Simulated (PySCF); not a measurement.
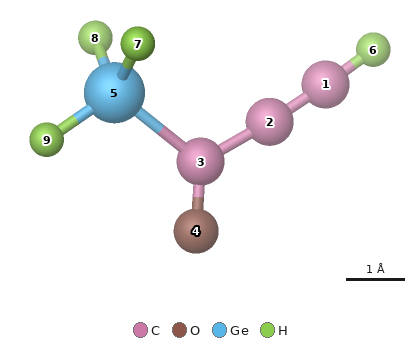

Fig. 1: The starting structure (ball-and-stick view, seen at a tilt; atoms are numbered from 1 in the order of the input). Sticks mark near contacts.

# Geometry relaxation of C3H4GeO

- system: C3H4GeO, SMILES C#C[C](=O)[GeH3]
- method: PBE0-D3(BJ)/def2-SVP geometry optimisation, gas phase (PySCF 2.14.0)

It belongs to a series of runs on one base structure; here: H on C replaced by ethynyl.

The program's output:
```
step   0  E = -2267.95667821  max force = 0.014978
step   1  E = -2267.95965620  max force = 0.005033
step   2  E = -2267.95988798  max force = 0.000853
step   3  E = -2267.95989743  max force = 0.000877
step   4  E = -2267.95990292  max force = 0.000515
step   5  E = -2267.95990445  max force = 0.000200
optimisation converged
```

Trajectory as extended XYZ (Å, eV, eV/Å), 6 frames, from step=0 to step=5:
```
9
Properties=species:S:1:pos:R:3:forces:R:3 step=0 energy=-61714.24465
C     2.1574    1.0250   -0.2892    0.2193   0.4680  -0.0869
C     1.3738    0.1221   -0.1506   -0.2014  -0.3954   0.0265
C     0.3728   -0.8868    0.0245    0.0047  -0.5743   0.1241
O     0.6447   -2.0678    0.0582   -0.2673   0.1277  -0.0085
Ge   -1.4754   -0.1711    0.2406    0.3164   0.0079   0.1903
H     2.8146    1.8454   -0.4241    0.4758   0.4546  -0.0611
H    -1.5453    0.7582    1.4262    0.1345   0.3184   0.5179
H    -1.8599    0.6521   -0.9461   -0.1361   0.3634  -0.7637
H    -2.4249   -1.2942    0.4539   -0.5458  -0.7702   0.0613
9
Properties=species:S:1:pos:R:3:forces:R:3 step=1 energy=-61714.32568
C     2.2194    0.7926   -0.2041    0.0419   0.0651  -0.0101
C     1.4393   -0.1268   -0.0694   -0.0392   0.0270   0.0087
C     0.3884   -1.1111    0.0951   -0.1722   0.1604   0.0055
O     0.5776   -2.3004    0.0488    0.0681  -0.2588   0.0030
Ge   -1.4629   -0.3672    0.3788   -0.1108   0.0926  -0.0116
H     2.9210    1.5977   -0.3291    0.0296  -0.0013   0.0046
H    -1.4594    0.5705    1.6143   -0.0028  -0.1330  -0.1594
H    -1.8487    0.4619   -0.8769    0.0392  -0.1385   0.1949
H    -2.4236   -1.5629    0.5824    0.1462   0.1865  -0.0356
9
Properties=species:S:1:pos:R:3:forces:R:3 step=2 energy=-61714.33199
C     2.2181    0.7960   -0.2014   -0.0040  -0.0037   0.0030
C     1.4335   -0.1216   -0.0717   -0.0033   0.0219  -0.0148
C     0.3830   -1.1100    0.0892   -0.0439   0.0095   0.0294
O     0.5780   -2.3015    0.0507    0.0277  -0.0186  -0.0076
Ge   -1.4631   -0.3663    0.3760    0.0122   0.0109  -0.0220
H     2.9283    1.5949   -0.3205    0.0078  -0.0072   0.0046
H    -1.4563    0.5644    1.6005    0.0107  -0.0027   0.0085
H    -1.8575    0.4500   -0.8676   -0.0048  -0.0065  -0.0001
H    -2.4129   -1.5516    0.5847   -0.0026  -0.0035  -0.0010
9
Properties=species:S:1:pos:R:3:forces:R:3 step=3 energy=-61714.33225
C     2.2199    0.7964   -0.2003    0.0019  -0.0078   0.0051
C     1.4313   -0.1180   -0.0722   -0.0187   0.0451  -0.0064
C     0.3805   -1.1065    0.0890    0.0258  -0.0156   0.0012
O     0.5836   -2.2969    0.0498   -0.0173  -0.0119   0.0035
Ge   -1.4661   -0.3669    0.3744    0.0077  -0.0010  -0.0059
H     2.9360    1.5904   -0.3170    0.0043  -0.0040   0.0018
H    -1.4567    0.5628    1.5996    0.0060   0.0010   0.0069
H    -1.8647    0.4469   -0.8685   -0.0026   0.0006  -0.0068
H    -2.4128   -1.5540    0.5851   -0.0069  -0.0065   0.0007
9
Properties=species:S:1:pos:R:3:forces:R:3 step=4 energy=-61714.33240
C     2.2191    0.7993   -0.1978    0.0096  -0.0062   0.0064
C     1.4277   -0.1129   -0.0729   -0.0117  -0.0038  -0.0027
C     0.3796   -1.1052    0.0876    0.0214  -0.0197  -0.0096
O     0.5840   -2.2958    0.0497   -0.0006   0.0265   0.0021
Ge   -1.4667   -0.3682    0.3718   -0.0082  -0.0048   0.0092
H     2.9409    1.5887   -0.3105   -0.0032   0.0026  -0.0006
H    -1.4520    0.5613    1.5975   -0.0023   0.0022  -0.0002
H    -1.8692    0.4431   -0.8714   -0.0008   0.0045  -0.0052
H    -2.4123   -1.5560    0.5860   -0.0043  -0.0013   0.0007
9
Properties=species:S:1:pos:R:3:forces:R:3 step=5 energy=-61714.33244
C     2.2203    0.7996   -0.1962    0.0070  -0.0068   0.0053
C     1.4277   -0.1118   -0.0732   -0.0091   0.0029  -0.0046
C     0.3800   -1.1045    0.0861    0.0103  -0.0066   0.0014
O     0.5858   -2.2947    0.0490   -0.0016   0.0082  -0.0015
Ge   -1.4677   -0.3691    0.3713   -0.0030  -0.0033   0.0020
H     2.9427    1.5887   -0.3078   -0.0023   0.0031  -0.0002
H    -1.4532    0.5611    1.5966   -0.0016   0.0004  -0.0016
H    -1.8713    0.4419   -0.8722    0.0001   0.0010  -0.0004
H    -2.4132   -1.5571    0.5865    0.0003   0.0011  -0.0004
```

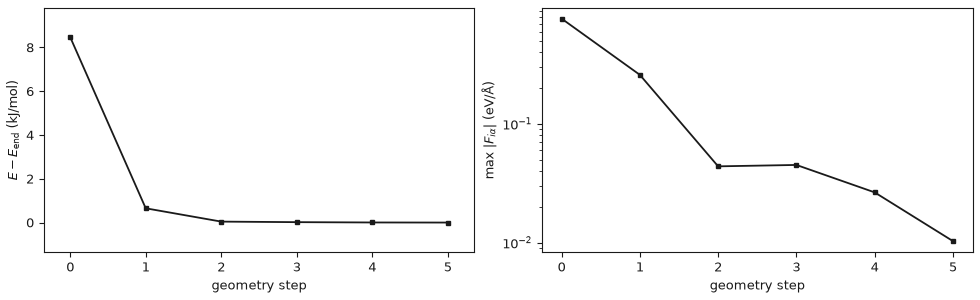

Fig. 2: Progress of the relaxation, step by step (steps are counted from 0).

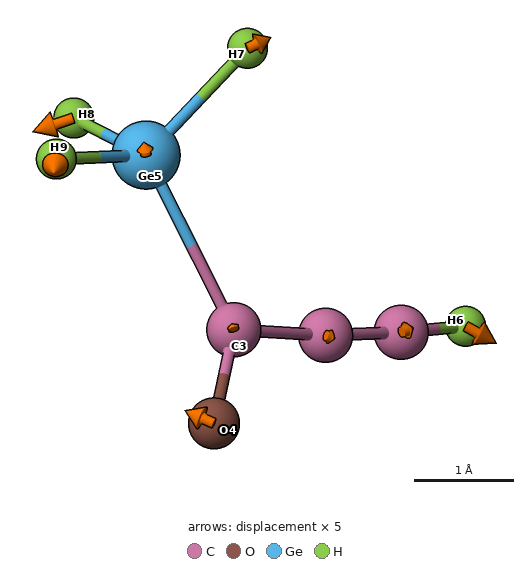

Fig. 3: The starting structure with the displacements as orange arrows, magnified 5 times (ball-and-stick view, seen at a tilt). The two geometries are laid on each other by the best rigid fit. The energy falls by 8.47 kJ/mol in 5 geometry steps. The largest force component goes from 0.77 to 0.01 eV/Å. The atom that moves furthest after the best rigid fit is H8 (0.090 Å). Largest moves by element: H 0.090 Å, O 0.068 Å, C 0.034 Å, Ge 0.031 Å. Among the contacts that change: Ge5–H9 1.486 → 1.534 Å, Ge5–H8 1.495 → 1.539 Å, Ge5–H7 1.508 → 1.538 Å, C2–C3 1.432 → 1.452 Å. Among the angles that change: H7–Ge5–H8 105.8° → 109.1°, H7–Ge5–H9 108.9° → 111.3°, O4–C3–Ge5 123.7° → 121.4°. (Atoms are counted from 1 in the order of the input.)

This output came from the following input.

Input:
```
{"job": {"xc": "PBE0", "basis": "def2-SVP", "d3": "d3bj", "grid": 1, "shake": 0.01, "kind": "geom"}, "charge": 0, "multiplicity": 1}
C      2.157410     1.024960    -0.289150
C      1.373810     0.122110    -0.150590
C      0.372770    -0.886800     0.024500
O      0.644730    -2.067780     0.058190
Ge    -1.475430    -0.171090     0.240630
H      2.814640     1.845390    -0.424110
H     -1.545260     0.758200     1.426220
H     -1.859950     0.652120    -0.946090
H     -2.424910    -1.294250     0.453910
```

The first line tells a small driver script what to run in PySCF; the rest is the geometry in Å.

Run as:
```bash
OMP_NUM_THREADS=1 python <driver script> task.json out
```

Results in brief:

```csv
quantity,value
outcome,converged
total energy,−2267.959904 hartree
dipole moment,2.70 D
point group,C1
hardware,"1 CPU thread, shared host"
wall time,21 s
peak memory,0.44 GiB
```

Hardware: one thread of Arm Neoverse V2. The machine was shared with other jobs.
